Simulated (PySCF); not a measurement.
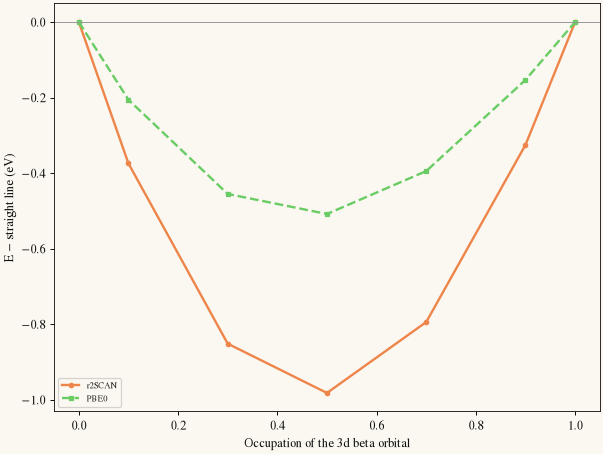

One 3d beta orbital of Co⁻ ([Ar] 3d⁸ 4s²) is emptied in steps. The plot gives the energy less the straight line between the integer ends. PySCF, aug-cc-pVTZ, non-relativistic, unrestricted single determinants, no spin-orbit coupling.

Describe the curvature of each method.

r2SCAN: convex (delocalisation error), largest departure −0.98 eV, removal energy 1.563 eV; PBE0: convex (delocalisation error), largest departure −0.51 eV, removal energy 1.214 eV. The measured removal energy is 0.6623 eV. The exact energy is a straight line between whole electron numbers.

Timing: of two timed runs behind this, the shorter took 21 s of wall time and the longer 54 s, on one thread of Arm Neoverse V2. The hosts were shared with other jobs, which can slow a run.
